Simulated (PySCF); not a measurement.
# C2H7FOSi: core binding energies at several levels of theory

How much do the core binding energies of C2H7FOSi (`O[SiH2]CCF`) depend on the level of theory, and what does each level cost?

Computed with PySCF 2.14.0, with density-fitted response routines of our own, on a single molecule in the gas phase. Atoms count from 0, in the outputs and in this text.

## (1) Starting geometry

12 atoms, charge 0, multiplicity 1; geometry from: GFN2-xTB. The atoms were then displaced at random by about 0.01 Å, so the start is not that level's minimum.

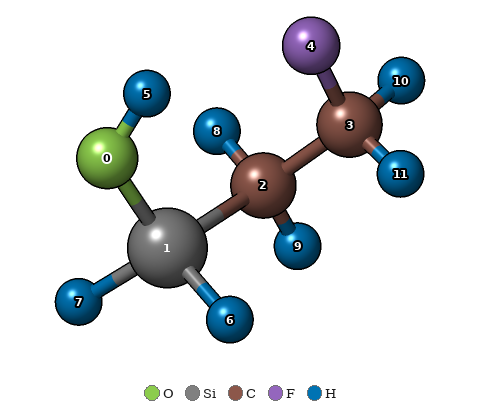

As it starts; oxygen green, silicon grey, carbon brown, fluorine purple, hydrogen blue, atoms numbered.

## (2) Optimising the geometry at PBE0-D3(BJ)/def2-SVP

Job settings and geometry (Å):

```
{"job": {"xc": "PBE0", "basis": "def2-SVP", "d3": "d3bj", "grid": 1, "shake": 0.01, "kind": "geom"}, "charge": 0, "multiplicity": 1}
O      1.730770     0.900830     0.971330
Si     1.387530    -0.215330    -0.142080
C     -0.439050    -0.814950    -0.012450
C     -1.387580     0.297960    -0.265930
F     -1.207720     1.349550     0.589280
H      1.048240     1.581990     1.203490
H      1.590070     0.308820    -1.497530
H      2.321460    -1.286790     0.194350
H     -0.603560    -1.217480     1.009660
H     -0.621300    -1.611440    -0.707590
H     -2.464270    -0.025390    -0.084910
H     -1.314900     0.703960    -1.266640
```

The run is started by

```console
OMP_NUM_THREADS=1 python probes_run.py task.json out
```

This one command runs all jobs of the session in turn.

Log:

```text
step   0  E = -544.33968774  max force = 0.045778
step   1  E = -544.34717167  max force = 0.004793
step   2  E = -544.34777064  max force = 0.003073
step   3  E = -544.34791154  max force = 0.001206
step   4  E = -544.34795383  max force = 0.000425
step   5  E = -544.34799682  max force = 0.001653
step   6  E = -544.34803512  max force = 0.002133
step   7  E = -544.34805882  max force = 0.001372
step   8  E = -544.34807004  max force = 0.000177
optimisation converged
```

It took 36 s on 1 thread of Arm Neoverse V1, shared host; peak memory 0.45 GiB.

Relaxation path:

```tsv
step	energy from step 0 (eV)	largest force component (eV/Å)
0	0.0000	2.3540
1	-0.2036	0.2465
2	-0.2199	0.1580
3	-0.2238	0.0620
4	-0.2249	0.0219
5	-0.2261	0.0850
6	-0.2271	0.1097
7	-0.2278	0.0706
8	-0.2281	0.0091
```

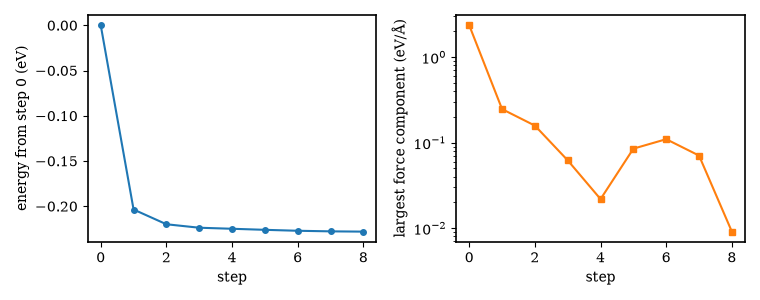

Energy and force, step by step.

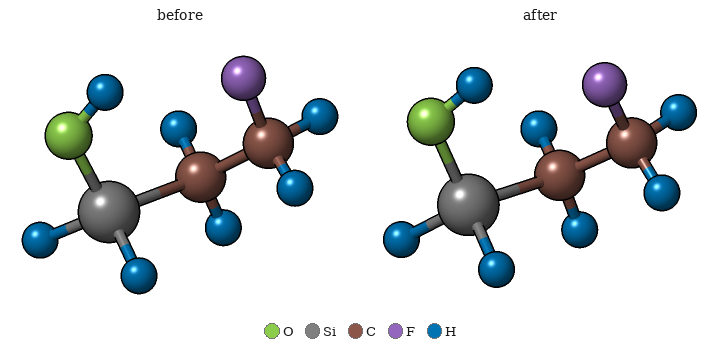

The geometry before (left) and after (right).

Close pairs (by a distance rule), those that changed most:

```tsv
bond	before (Å)	after (Å)	change (Å)
O0–Si1	1.613	1.663	+0.050
C3–H10	1.139	1.103	-0.036
Si1–C2	1.927	1.892	-0.035
Si1–H6	1.467	1.499	+0.032
C2–H9	1.073	1.104	+0.031
Si1–H7	1.461	1.489	+0.029
C2–C3	1.484	1.512	+0.028
O0–H5	0.992	0.965	-0.027
```

The end geometry stands in the next job.

```tsv
at the end point	value
point group (found at 0.08 Å tolerance)	C1
rotational constants (GHz, main isotopes)	5.971, 2.864, 2.136
dipole moment (D)	2.78
```

## (3) Core holes by ΔSCF: SCAN, X2C

Job settings and geometry (Å):

```
{"job": {"kind": "xps"}, "charge": 0, "multiplicity": 1}
O      1.638584     0.945402     1.133729
Si     1.389256    -0.178325    -0.067200
C     -0.396036    -0.801317    -0.010373
C     -1.407138     0.283094    -0.305727
F     -1.113503     1.425428     0.431259
H      0.876289     1.527300     1.241343
H      1.638289     0.384963    -1.433758
H      2.328441    -1.308830     0.173813
H     -0.576022    -1.237830     0.986843
H     -0.516011    -1.619036    -0.741829
H     -2.436153    -0.015161    -0.045415
H     -1.386318     0.566841    -1.371526
```

Level: delta-SCF UKS SCAN, pcX-2 on the ionised atom, pcseg-1 elsewhere, spin-free X2C.

Log:

```text
ground state, core basis on atom 0 (O), 140 functions
  cycle   1  E = -545.47886716  |g| = 9.25e-01
  cycle   2  E = -545.05696385  |g| = 1.74e+00
  cycle   3  E = -545.62158191  |g| = 2.07e-01
  cycle   4  E = -545.62991283  |g| = 8.07e-02
  cycle   5  E = -545.63130291  |g| = 1.66e-02
  cycle   6  E = -545.63134479  |g| = 9.19e-03
  cycle   7  E = -545.63135644  |g| = 3.76e-03
  cycle   8  E = -545.63136061  |g| = 3.41e-04
  E(ground) = -545.66413469 Eh
hole in O 1s of atom 0
  cycle   1  E = -525.03739438  |g| = 2.22e+00
  cycle   2  E = -524.65052272  |g| = 2.15e+00
  cycle   3  E = -525.80382554  |g| = 3.92e-01
  cycle   4  E = -525.83458542  |g| = 2.02e-01
  cycle   5  E = -525.84831327  |g| = 5.76e-02
  cycle   6  E = -525.84917140  |g| = 2.14e-02
  cycle   7  E = -525.84938337  |g| = 4.92e-03
  cycle   8  E = -525.84939524  |g| = 1.37e-03
  cycle   9  E = -525.84939658  |g| = 5.31e-04
  cycle  10  E = -525.84939658  |g| = 2.22e-04
  E(ion) = -525.88276128 Eh   <S^2> = 0.7615   hole on atom = 1.000   binding energy = 538.279 eV
ground state, core basis on atom 1 (Si), 151 functions
  cycle   1  E = -545.70011582  |g| = 2.96e-01
  cycle   2  E = -545.69853806  |g| = 1.21e-01
  cycle   3  E = -545.69684569  |g| = 1.50e-01
  cycle   4  E = -545.70101449  |g| = 1.32e-02
  cycle   5  E = -545.70104217  |g| = 1.47e-03
  cycle   6  E = -545.70103968  |g| = 2.74e-04
  E(ground) = -545.69490450 Eh
hole in Si 1s of atom 1
  cycle   1  E = -476.76370940  |g| = 4.35e+00
  cycle   2  E = -476.96934229  |g| = 2.10e+00
  cycle   3  E = -477.50055489  |g| = 7.97e-01
  cycle   4  E = -477.74762564  |g| = 4.07e-01
  cycle   5  E = -477.80292541  |g| = 1.40e-01
  cycle   6  E = -477.81162360  |g| = 2.87e-02
  cycle   7  E = -477.81186900  |g| = 1.67e-02
  cycle   8  E = -477.81201272  |g| = 4.93e-03
  cycle   9  E = -477.81202074  |g| = 2.29e-03
  cycle  10  E = -477.81202207  |g| = 4.12e-04
  E(ion) = -477.81362568 Eh   <S^2> = 0.7522   hole on atom = 1.000   binding energy = 1847.144 eV
hole in Si 2p of atom 1
  cycle   1  E = -541.42483814  |g| = 1.23e+00
  cycle   2  E = -541.34833484  |g| = 1.07e+00
  cycle   3  E = -541.69259887  |g| = 3.24e-01
  cycle   4  E = -541.73212516  |g| = 1.43e-01
  cycle   5  E = -541.73892991  |g| = 4.21e-02
  cycle   6  E = -541.73974754  |g| = 1.11e-02
  cycle   7  E = -541.73980053  |g| = 4.78e-03
  cycle   8  E = -541.73981160  |g| = 1.48e-03
  cycle   9  E = -541.73981252  |g| = 4.81e-04
  E(ion) = -541.74471242 Eh   <S^2> = 0.7515   hole on atom = 1.002   binding energy = 107.490 eV
  2p3/2 = 107.256 eV   2p1/2 = 107.880 eV
ground state, core basis on atom 2 (C), 140 functions
  cycle   1  E = -545.60104906  |g| = 6.43e-02
  cycle   2  E = -545.60096121  |g| = 4.00e-02
  cycle   3  E = -545.60114564  |g| = 2.93e-02
  cycle   4  E = -545.60130270  |g| = 7.12e-03
  cycle   5  E = -545.60131168  |g| = 1.04e-03
  cycle   6  E = -545.60131046  |g| = 2.56e-04
  E(ground) = -545.63604556 Eh
hole in C 1s of atom 2
  cycle   1  E = -534.35077068  |g| = 1.51e+00
  cycle   2  E = -533.61227293  |g| = 1.87e+00
  cycle   3  E = -534.85536490  |g| = 4.07e-01
  cycle   4  E = -534.88803512  |g| = 2.98e-01
  cycle   5  E = -534.91851495  |g| = 5.32e-02
  cycle   6  E = -534.91940940  |g| = 2.03e-02
  cycle   7  E = -534.91952959  |g| = 1.01e-02
  cycle   8  E = -534.91956704  |g| = 2.68e-03
  cycle   9  E = -534.91957200  |g| = 1.01e-03
  cycle  10  E = -534.91957335  |g| = 5.18e-04
  cycle  11  E = -534.91957409  |g| = 8.74e-05
  E(ion) = -534.95355362 Eh   <S^2> = 0.7680   hole on atom = 1.000   binding energy = 290.685 eV
ground state, core basis on atom 3 (C), 140 functions
  cycle   1  E = -545.60267104  |g| = 5.74e-02
  cycle   2  E = -545.60264592  |g| = 1.92e-02
  cycle   3  E = -545.60262249  |g| = 2.24e-02
  cycle   4  E = -545.60272330  |g| = 3.01e-03
  cycle   5  E = -545.60272448  |g| = 5.06e-04
  cycle   6  E = -545.60272402  |g| = 4.43e-05
  E(ground) = -545.63765739 Eh
hole in C 1s of atom 3
  cycle   1  E = -534.26838274  |g| = 1.50e+00
  cycle   2  E = -531.24487802  |g| = 2.59e+00
  cycle   3  E = -534.41426397  |g| = 1.01e+00
  cycle   4  E = -534.74317432  |g| = 4.35e-01
  cycle   5  E = -534.80970007  |g| = 1.52e-01
  cycle   6  E = -534.81551468  |g| = 7.31e-02
  cycle   7  E = -534.81737353  |g| = 1.82e-02
  cycle   8  E = -534.81752001  |g| = 4.69e-03
  cycle   9  E = -534.81753420  |g| = 1.96e-03
  cycle  10  E = -534.81753835  |g| = 1.19e-03
  cycle  11  E = -534.81754073  |g| = 4.51e-04
  E(ion) = -534.85251547 Eh   <S^2> = 0.7724   hole on atom = 1.000   binding energy = 293.479 eV
ground state, core basis on atom 4 (F), 140 functions
  cycle   1  E = -545.64370312  |g| = 1.17e-01
  cycle   2  E = -545.64344314  |g| = 5.46e-02
  cycle   3  E = -545.64336028  |g| = 6.10e-02
  cycle   4  E = -545.64386254  |g| = 5.04e-03
  cycle   5  E = -545.64386900  |g| = 2.86e-04
  E(ground) = -545.68103716 Eh
hole in F 1s of atom 4
  cycle   1  E = -519.28999603  |g| = 2.58e+00
  cycle   2  E = -518.35283282  |g| = 2.46e+00
  cycle   3  E = -519.84202863  |g| = 8.37e-01
  cycle   4  E = -520.12309030  |g| = 3.93e-01
  cycle   5  E = -520.16958854  |g| = 1.58e-01
  cycle   6  E = -520.17858587  |g| = 5.11e-02
  cycle   7  E = -520.17971957  |g| = 5.10e-03
  cycle   8  E = -520.17972836  |g| = 2.99e-03
  cycle   9  E = -520.17973494  |g| = 9.11e-04
  cycle  10  E = -520.17973416  |g| = 3.46e-04
  E(ion) = -520.22271347 Eh   <S^2> = 0.7571   hole on atom = 1.000   binding energy = 692.756 eV
```

Run time: 35 s. Hardware: 1 thread of Arm Neoverse V1, shared host; peak memory 0.47 GiB.

Binding energies by hole, beside the orbital energy of the ground state; the difference holds orbital relaxation and, for a density functional, its self-interaction error:

```tsv
hole	stands for	environment	ΔSCF (eV; 2p as the shell's mean)	−ε (eV)	⟨S²⟩
O1s on O0	O0	oxygen bonded to Si, H	538.28	516.4	0.762
Si1s on Si1	Si1	silicon bonded to C, O, 2 H	1847.14	1793.7	0.752
Si2p on Si1	Si1	silicon bonded to C, O, 2 H	107.46	96.4	0.751
C1s on C2	C2	sp3 CH2 bonded to Si	290.69	273.8	0.768
C1s on C3	C3	sp3 CH2 bonded to F	293.48	276.1	0.772
F1s on F4	F4	fluorine on an sp3 carbon	692.76	666.7	0.757
```

With the spin-orbit splitting: Si1 2p3/2 107.26, 2p1/2 107.88 eV. The table gives each 2p level as the mean over the whole 2p shell (two parts 2p3/2, one part 2p1/2), which differs a little from the single hole in the log.

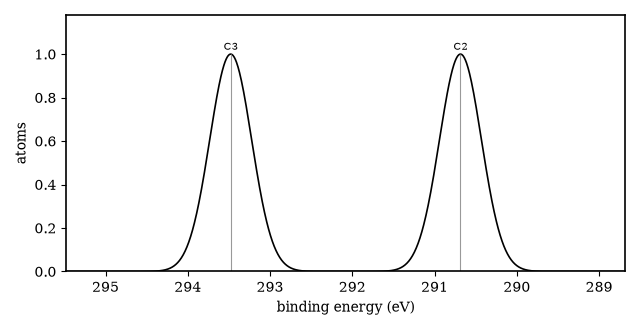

The C1s photoelectron lines, weighted by the number of atoms. Lines are broadened to a width of 0.60 eV (Gaussian).

## (4) Core holes by ΔSCF: B3LYP, X2C

Same as in step 3 but for these lines:

```diff
@@ -1,2 +1,2 @@
-{"job": {"kind": "xps"}, "charge": 0, "multiplicity": 1}
+{"job": {"kind": "xps", "xc": "B3LYP"}, "charge": 0, "multiplicity": 1}
 O      1.638584     0.945402     1.133729
```

With the program's defaults for keys left out, this is: delta-SCF UKS B3LYP, pcX-2 on the ionised atom, pcseg-1 elsewhere, spin-free X2C.

Log:

```text
ground state, core basis on atom 0 (O), 140 functions
  cycle   1  E = -545.61322761  |g| = 8.90e-01
  cycle   2  E = -545.33196864  |g| = 1.52e+00
  cycle   3  E = -545.74806538  |g| = 1.38e-01
  cycle   4  E = -545.75138972  |g| = 6.38e-02
  cycle   5  E = -545.75220524  |g| = 1.00e-02
  cycle   6  E = -545.75222206  |g| = 4.36e-03
  cycle   7  E = -545.75222521  |g| = 8.61e-04
  cycle   8  E = -545.75222552  |g| = 1.04e-04
  E(ground) = -545.75201331 Eh
hole in O 1s of atom 0
  cycle   1  E = -525.17323720  |g| = 2.23e+00
  cycle   2  E = -524.92366847  |g| = 2.09e+00
  cycle   3  E = -525.95549835  |g| = 2.89e-01
  cycle   4  E = -525.97514997  |g| = 9.31e-02
  cycle   5  E = -525.97835346  |g| = 2.63e-02
  cycle   6  E = -525.97858036  |g| = 6.53e-03
  cycle   7  E = -525.97859634  |g| = 2.32e-03
  cycle   8  E = -525.97859892  |g| = 4.80e-04
  E(ion) = -525.97859944 Eh   <S^2> = 0.7566   hole on atom = 1.000   binding energy = 538.062 eV
ground state, core basis on atom 1 (Si), 151 functions
  cycle   1  E = -545.79530543  |g| = 1.70e-01
  cycle   2  E = -545.79510494  |g| = 6.87e-02
  cycle   3  E = -545.79508844  |g| = 6.27e-02
  cycle   4  E = -545.79577766  |g| = 1.11e-02
  cycle   5  E = -545.79579736  |g| = 8.05e-04
  cycle   6  E = -545.79579719  |g| = 1.16e-04
  E(ground) = -545.79570069 Eh
hole in Si 1s of atom 1
  cycle   1  E = -476.89570163  |g| = 4.39e+00
  cycle   2  E = -477.26346063  |g| = 2.00e+00
  cycle   3  E = -477.76801430  |g| = 6.61e-01
  cycle   4  E = -477.91539125  |g| = 3.49e-01
  cycle   5  E = -477.95823558  |g| = 9.64e-02
  cycle   6  E = -477.96242194  |g| = 1.41e-02
  cycle   7  E = -477.96249788  |g| = 7.00e-03
  cycle   8  E = -477.96252242  |g| = 1.23e-03
  cycle   9  E = -477.96252327  |g| = 4.75e-04
  E(ion) = -477.96243130 Eh   <S^2> = 0.7517   hole on atom = 1.000   binding energy = 1845.837 eV
hole in Si 2p of atom 1
  cycle   1  E = -541.52654214  |g| = 1.23e+00
  cycle   2  E = -541.54633926  |g| = 9.83e-01
  cycle   3  E = -541.81965727  |g| = 2.46e-01
  cycle   4  E = -541.84092669  |g| = 1.10e-01
  cycle   5  E = -541.84506362  |g| = 2.77e-02
  cycle   6  E = -541.84542697  |g| = 6.00e-03
  cycle   7  E = -541.84544527  |g| = 1.08e-03
  cycle   8  E = -541.84544563  |g| = 5.32e-04
  cycle   9  E = -541.84544607  |g| = 2.08e-04
  E(ion) = -541.84536583 Eh   <S^2> = 0.7518   hole on atom = 1.002   binding energy = 107.494 eV
  2p3/2 = 107.266 eV   2p1/2 = 107.886 eV
ground state, core basis on atom 2 (C), 140 functions
  cycle   1  E = -545.72234294  |g| = 4.70e-02
  cycle   2  E = -545.72227259  |g| = 3.22e-02
  cycle   3  E = -545.72241721  |g| = 2.04e-02
  cycle   4  E = -545.72249520  |g| = 3.65e-03
  cycle   5  E = -545.72249781  |g| = 5.87e-04
  cycle   6  E = -545.72249914  |g| = 1.20e-04
  E(ground) = -545.72187371 Eh
hole in C 1s of atom 2
  cycle   1  E = -534.47680153  |g| = 1.52e+00
  cycle   2  E = -533.91773850  |g| = 1.77e+00
  cycle   3  E = -535.00008996  |g| = 3.12e-01
  cycle   4  E = -535.02432720  |g| = 1.98e-01
  cycle   5  E = -535.03759315  |g| = 3.20e-02
  cycle   6  E = -535.03796457  |g| = 1.12e-02
  cycle   7  E = -535.03800906  |g| = 3.00e-03
  cycle   8  E = -535.03801265  |g| = 1.27e-03
  cycle   9  E = -535.03801496  |g| = 4.61e-04
  E(ion) = -535.03747397 Eh   <S^2> = 0.7596   hole on atom = 1.000   binding energy = 290.737 eV
ground state, core basis on atom 3 (C), 140 functions
  cycle   1  E = -545.72405263  |g| = 4.59e-02
  cycle   2  E = -545.72398541  |g| = 2.98e-02
  cycle   3  E = -545.72410075  |g| = 1.75e-02
  cycle   4  E = -545.72415367  |g| = 3.41e-03
  cycle   5  E = -545.72415530  |g| = 2.84e-04
  E(ground) = -545.72379746 Eh
hole in C 1s of atom 3
  cycle   1  E = -534.39224633  |g| = 1.50e+00
  cycle   2  E = -531.58014415  |g| = 2.54e+00
  cycle   3  E = -534.61019460  |g| = 9.10e-01
  cycle   4  E = -534.87685899  |g| = 3.83e-01
  cycle   5  E = -534.93072633  |g| = 1.12e-01
  cycle   6  E = -534.93486238  |g| = 3.90e-02
  cycle   7  E = -534.93534161  |g| = 1.28e-02
  cycle   8  E = -534.93540758  |g| = 2.32e-03
  cycle   9  E = -534.93541185  |g| = 7.58e-04
  cycle  10  E = -534.93541207  |g| = 4.10e-04
  E(ion) = -534.93499542 Eh   <S^2> = 0.7612   hole on atom = 1.000   binding energy = 293.578 eV
ground state, core basis on atom 4 (F), 140 functions
  cycle   1  E = -545.77115686  |g| = 8.31e-02
  cycle   2  E = -545.77093825  |g| = 5.13e-02
  cycle   3  E = -545.77109326  |g| = 3.92e-02
  cycle   4  E = -545.77130598  |g| = 6.49e-04
  cycle   5  E = -545.77130545  |g| = 1.67e-04
  E(ground) = -545.77108509 Eh
hole in F 1s of atom 4
  cycle   1  E = -519.42625774  |g| = 2.60e+00
  cycle   2  E = -519.36012599  |g| = 2.16e+00
  cycle   3  E = -520.28732707  |g| = 3.34e-01
  cycle   4  E = -520.30801199  |g| = 1.88e-01
  cycle   5  E = -520.32406965  |g| = 3.03e-02
  cycle   6  E = -520.32429360  |g| = 1.74e-02
  cycle   7  E = -520.32441505  |g| = 1.82e-03
  cycle   8  E = -520.32441651  |g| = 7.12e-04
  cycle   9  E = -520.32441655  |g| = 2.23e-04
  E(ion) = -520.32418523 Eh   <S^2> = 0.7548   hole on atom = 1.000   binding energy = 692.445 eV
```

It took 39 s on 1 thread of Arm Neoverse V1, shared host; peak memory 0.56 GiB.

The holes in one table. −ε is the ground-state orbital energy:

```tsv
hole	stands for	environment	ΔSCF (eV; 2p as the shell's mean)	−ε (eV)	⟨S²⟩
O1s on O0	O0	oxygen bonded to Si, H	538.06	520.6	0.757
Si1s on Si1	Si1	silicon bonded to C, O, 2 H	1845.84	1803.2	0.752
Si2p on Si1	Si1	silicon bonded to C, O, 2 H	107.47	99.1	0.752
C1s on C2	C2	sp3 CH2 bonded to Si	290.74	277.1	0.760
C1s on C3	C3	sp3 CH2 bonded to F	293.58	279.5	0.761
F1s on F4	F4	fluorine on an sp3 carbon	692.45	672.2	0.755
```

With the spin-orbit splitting: Si1 2p3/2 107.27, 2p1/2 107.89 eV. The table gives each 2p level as the mean over the whole 2p shell (two parts 2p3/2, one part 2p1/2), which differs a little from the single hole in the log.

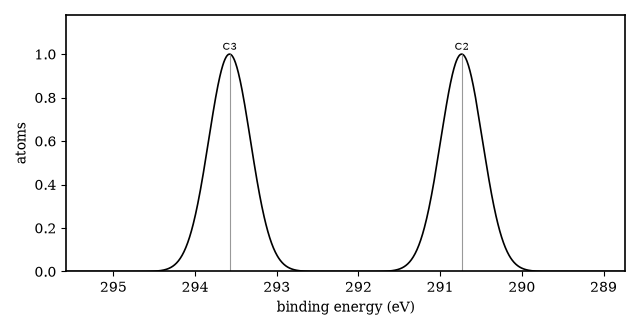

The C1s photoelectron lines, weighted by the number of atoms. Lines are broadened to a width of 0.60 eV (Gaussian).

(Continued in part 2 of 4.)
